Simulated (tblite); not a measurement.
Geometry relaxation, with input and output: Al5P5 (part 2 of 2)

Continued. System: Al5P5. Method: GFN1-xTB geometry optimisation, gas phase (tblite 0.8.0). 

Geometry of the input (Å):
```
Al -2.1256  -2.1496  1.2754
P  -0.0505  -2.6889  2.1673
Al 2.2242  -2.3527  1.9646
P  3.8351  -1.2998  0.7255
Al 4.1967  0.1392  -1.0973
P  3.1518  1.3391  -2.7299
Al 1.0861  1.8754  -3.6589
P  -1.1999  1.5561  -3.4433
Al -2.8284  0.4455  -2.2062
P  -3.1784  -0.9386  -0.4020
```

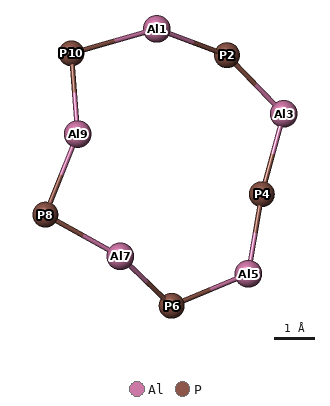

The geometry at step 153 of the log (ball-and-stick view, seen at a tilt; atoms are numbered from 1 in the order of the input).

Trajectory as extended XYZ, continued
```
10
Properties=species:S:1:pos:R:3:forces:R:3 step=90 energy=-530.89110
Al   -2.0649   -2.0407    1.1692    0.2290  -0.3250   0.4660
P     0.0130   -2.5948    2.0581   -1.1520   0.3410  -0.5590
Al    2.1806   -2.3463    1.9331    1.1220  -0.1020   0.2490
P     3.7473   -1.2597    0.6595   -0.1110  -0.1590   0.1660
Al    3.9412    0.1203   -1.0741   -0.2740   0.1690  -0.1860
P     3.1680    1.3507   -2.8130    0.1800   0.1530  -0.2520
Al    1.0218    1.7367   -3.3362   -0.3600  -0.3130   0.4580
P    -1.2408    1.4412   -3.4308    1.2620   1.0040  -1.5080
Al   -2.5247    0.4330   -2.0700   -0.3370  -0.0830   0.4600
P    -3.1304   -0.9150   -0.5008   -0.5580  -0.6850   0.7060
10
Properties=species:S:1:pos:R:3:forces:R:3 step=99 energy=-530.89680
Al   -2.0510   -2.0583    1.1692    0.1440  -0.3280   0.4450
P    -0.0115   -2.6126    2.0764   -0.7320   0.2480  -0.3920
Al    2.1675   -2.3164    1.9043    0.7750  -0.1040   0.2100
P     3.7726   -1.2648    0.6743   -0.1120  -0.0300   0.0240
Al    3.9614    0.1085   -1.0801   -0.1360   0.0210  -0.0290
P     3.1538    1.3603   -2.7712    0.1610   0.1580  -0.2020
Al    1.0370    1.7155   -3.4078   -0.3130  -0.2500   0.3030
P    -1.2240    1.4939   -3.4060    0.7910   0.7010  -0.8690
Al   -2.5756    0.4077   -2.1097   -0.2260  -0.1000   0.1490
P    -3.1191   -0.9081   -0.4543   -0.3520  -0.3160   0.3600
10
Properties=species:S:1:pos:R:3:forces:R:3 step=108 energy=-530.89197
Al   -2.0566   -2.0520    1.1674    0.2070  -0.3130   0.4360
P     0.0057   -2.6169    2.0830   -1.0000   0.2920  -0.4800
Al    2.1687   -2.3132    1.8990    0.9250  -0.1300   0.2650
P     3.7719   -1.2638    0.6711   -0.0770  -0.0600   0.0570
Al    3.9502    0.1120   -1.0764   -0.1960   0.0870  -0.1060
P     3.1565    1.3570   -2.7857    0.2390   0.1720  -0.2320
Al    1.0244    1.7031   -3.3700   -0.3920  -0.2920   0.3770
P    -1.2404    1.4926   -3.4258    0.9160   0.8400  -1.1060
Al   -2.5356    0.4119   -2.0914   -0.1600  -0.0740   0.1990
P    -3.1337   -0.9052   -0.4760   -0.4620  -0.5220   0.5900
10
Properties=species:S:1:pos:R:3:forces:R:3 step=117 energy=-530.88621
Al   -2.0600   -2.0332    1.1586    0.3520  -0.2350   0.3580
P     0.0264   -2.6069    2.0732   -1.5460   0.2730  -0.5100
Al    2.1740   -2.3467    1.9350    1.4510  -0.0420   0.2040
P     3.7376   -1.2537    0.6512   -0.2370  -0.1670   0.1640
Al    3.9648    0.1262   -1.0791   -0.1600   0.1230  -0.1180
P     3.1595    1.3440   -2.8042    0.2740   0.1850  -0.2850
Al    1.0209    1.7224   -3.3269   -0.6800  -0.3330   0.4240
P    -1.2650    1.4673   -3.4513    1.2820   1.0340  -1.4670
Al   -2.4865    0.4186   -2.0583   -0.1120  -0.1000   0.4470
P    -3.1607   -0.9125   -0.5030   -0.6240  -0.7390   0.7810
10
Properties=species:S:1:pos:R:3:forces:R:3 step=126 energy=-530.72237
Al   -2.1728   -1.9842    1.1405    1.6530  -0.0330   0.3020
P     0.1523   -2.7260    2.2135   -2.5270  -0.4280   0.1970
Al    2.2116   -2.2895    1.8783    0.9450   0.7860  -0.6930
P     3.8185   -1.2746    0.6559    0.5690  -0.0910  -0.0200
Al    3.8700    0.1543   -1.0685   -0.4450  -0.7630   1.2500
P     3.2552    1.2945   -2.8048   -0.4880   1.0010  -1.5240
Al    1.0304    1.7524   -3.2847   -0.5560  -0.6310   0.5950
P    -1.3557    1.4901   -3.5693    1.8330   1.3180  -1.8080
Al   -2.4002    0.4860   -2.0351   -0.5480  -1.2830   2.0290
P    -3.2982   -0.9776   -0.5306   -0.4370   0.1240  -0.3280
10
Properties=species:S:1:pos:R:3:forces:R:3 step=144 energy=-531.32888
Al   -2.0832   -2.1007    1.0166    0.3130   0.5000  -0.2960
P     0.1377   -2.4362    1.9153   -1.1800   0.2040  -0.5180
Al    2.3638   -2.4392    2.0508   -0.6300  -1.3340   1.5110
P     3.4270   -1.2037    0.6820    1.2680   1.5720  -1.8540
Al    3.9191    0.0334   -1.2566   -0.4320  -0.4790   0.6110
P     3.1169    1.5781   -2.6644   -0.7480   0.0990  -0.4660
Al    0.8622    1.2373   -3.1928    0.7730   0.1290   0.3930
P    -1.3000    1.7889   -3.2916    0.2500   0.1130  -0.3160
Al   -2.0285    0.0161   -2.1606    0.3470   0.1110  -0.1980
P    -3.3039   -0.5484   -0.5035    0.0390  -0.9150   1.1330
10
Properties=species:S:1:pos:R:3:forces:R:3 step=153 energy=-531.71377
Al   -1.9380   -2.0756    0.9999    0.3660   0.9860  -1.0690
P     0.1399   -2.4666    1.9831   -1.4080  -0.2720   0.5390
Al    2.3484   -2.4071    2.0007    0.0030  -0.5170   0.4060
P     3.1977   -1.0779    0.4973   -0.0570   0.1410  -0.1420
Al    4.1113   -0.0066   -1.1527    0.1670   0.8180  -1.0250
P     3.0381    1.4719   -2.5867    0.4430  -0.1270   0.1540
Al    0.9064    1.2097   -3.1764   -0.3560  -0.0770   0.2030
P    -1.2735    1.7943   -3.3199    0.3460   0.0880  -0.3000
Al   -2.0942    0.0738   -2.1884    0.0810  -0.1330   0.3780
P    -3.3249   -0.5905   -0.4617    0.4150  -0.9060   0.8560
10
Properties=species:S:1:pos:R:3:forces:R:3 step=162 energy=-532.57760
Al   -1.5048   -1.6882    0.5875    1.2210  -0.4960   0.8630
P    -0.0762   -2.5258    2.2579   -1.0900   0.0490  -0.1940
Al    2.0972   -2.3915    1.8262   -0.1320  -0.3180   0.1650
P     2.8432   -0.9556    0.3767    0.6580   0.5050  -0.9340
Al    4.0590   -0.0617   -1.3226   -0.4390  -0.4090   0.6950
P     3.1079    1.5990   -2.4615    0.2840   0.5960  -0.5640
Al    1.0419    1.1348   -3.1440   -0.0430  -0.2190   0.2760
P    -1.1377    1.5957   -3.0506    0.1550   0.4850  -0.5850
Al   -2.1074   -0.1773   -2.2032   -0.1930  -0.1790   0.7290
P    -3.2119   -0.6039   -0.2713   -0.4220  -0.0140  -0.4520
10
Properties=species:S:1:pos:R:3:forces:R:3 step=171 energy=-533.17228
Al   -1.2659   -1.5686    0.9116    0.1180  -0.2350   0.0130
P    -0.0905   -2.7688    2.4833   -0.6100   0.0360  -0.0230
Al    1.8696   -2.3092    1.5649   -0.1810  -0.3730   0.4910
P     2.4833   -0.9903   -0.0332    0.0190   0.1890  -0.3300
Al    3.9978    0.1357   -1.1415   -0.0010   0.0190  -0.1000
P     3.3380    1.5786   -2.6694   -0.7990   0.3310  -0.7080
Al    1.0094    1.1242   -2.8957    0.9930   0.1890   0.3520
P    -1.1307    1.7536   -3.1451    0.1640  -0.0010  -0.2300
Al   -2.0492    0.0145   -2.0911    0.1140  -0.0570   0.4270
P    -3.0508   -1.0442   -0.3887    0.1830  -0.0990   0.1070
10
Properties=species:S:1:pos:R:3:forces:R:3 step=180 energy=-533.65975
Al   -1.1841   -1.6390    1.0683   -0.0240  -0.1250  -0.1410
P    -0.1229   -2.8652    2.6572    0.0310  -0.0260  -0.0240
Al    1.6515   -2.3188    1.4117   -0.2220   0.0080   0.2190
P     2.0675   -1.0080   -0.3186   -0.0070   0.1930  -0.1880
Al    3.5816    0.3137   -1.2681    0.0210  -0.0410  -0.1210
P     3.4100    1.7255   -2.9754    0.1660   0.0400   0.0940
Al    1.2350    1.2911   -2.5311   -0.1670  -0.0040  -0.1200
P    -0.8827    1.6424   -3.1686   -0.0840  -0.1700   0.1410
Al   -1.8415    0.1187   -1.8192    0.4460   0.3410  -0.1980
P    -2.8033   -1.3346   -0.4611   -0.1590  -0.2170   0.3380
10
Properties=species:S:1:pos:R:3:forces:R:3 step=198 energy=-533.85233
Al   -1.3667   -2.0294    1.0114   -0.0310  -0.0110   0.0280
P    -0.1730   -2.9996    2.6501    0.2000  -0.1280   0.1570
Al    1.4859   -2.1255    1.4424   -0.0190   0.1120  -0.1750
P     1.8284   -0.8381   -0.3600   -0.1210  -0.0630   0.1080
Al    3.4388    0.2431   -1.4607    0.0100  -0.0330   0.1290
P     3.6717    1.8863   -2.9424   -0.0180  -0.0590  -0.0060
Al    1.4232    1.5569   -2.7967   -0.1610   0.0300  -0.0630
P    -0.7997    1.4900   -3.0895   -0.0520  -0.1320   0.1400
Al   -1.4495   -0.0112   -1.5301   -0.0250  -0.0620   0.0630
P    -2.9480   -1.2469   -0.3291    0.2180   0.3450  -0.3820
10
Properties=species:S:1:pos:R:3:forces:R:3 step=207 energy=-534.16868
Al   -1.5448   -2.1944    1.0618   -0.0200   0.0080  -0.0190
P    -0.2311   -3.3603    2.5477   -0.0270  -0.0070  -0.0010
Al    1.2241   -2.1938    1.3526    0.0140   0.0320  -0.0250
P     1.4783   -0.7056   -0.3249   -0.0670  -0.0260   0.0200
Al    3.1993    0.3689   -1.3017   -0.0060   0.0260  -0.0440
P     3.7429    1.8178   -2.8896    0.0500   0.0050   0.0050
Al    1.4549    1.7156   -3.0366    0.0280  -0.0030   0.0120
P    -0.7507    1.5067   -3.0142   -0.0600  -0.0190  -0.0040
Al   -0.8098   -0.0281   -1.3444    0.0710   0.0210   0.0140
P    -2.6520   -1.0015   -0.4534    0.0170  -0.0370   0.0410
10
Properties=species:S:1:pos:R:3:forces:R:3 step=215 energy=-534.17110
Al   -1.6112   -2.2044    0.9947    0.0010  -0.0010   0.0020
P    -0.3356   -3.4390    2.4575   -0.0030  -0.0020   0.0020
Al    1.1547   -2.2570    1.3204    0.0010   0.0000   0.0010
P     1.4608   -0.7423   -0.3234   -0.0010   0.0020  -0.0040
Al    3.2038    0.3319   -1.2721    0.0000   0.0000   0.0010
P     3.8211    1.8132   -2.8008    0.0010   0.0010  -0.0010
Al    1.5284    1.7620   -2.9769    0.0020   0.0000   0.0000
P    -0.6819    1.5666   -2.9867   -0.0030   0.0000   0.0000
Al   -0.7722    0.0208   -1.3271    0.0000  -0.0010   0.0010
P    -2.6565   -0.9267   -0.4881    0.0000   0.0020  -0.0020
```

Key numbers

| quantity | value |
| --- | --- |
| outcome | converged |
| total energy | −534.1711 eV |
| wall time | 17 s |
| peak memory | 0.18 GiB |

Hardware used: one thread of Intel Xeon at 2.7 GHz. The host was shared with other jobs.
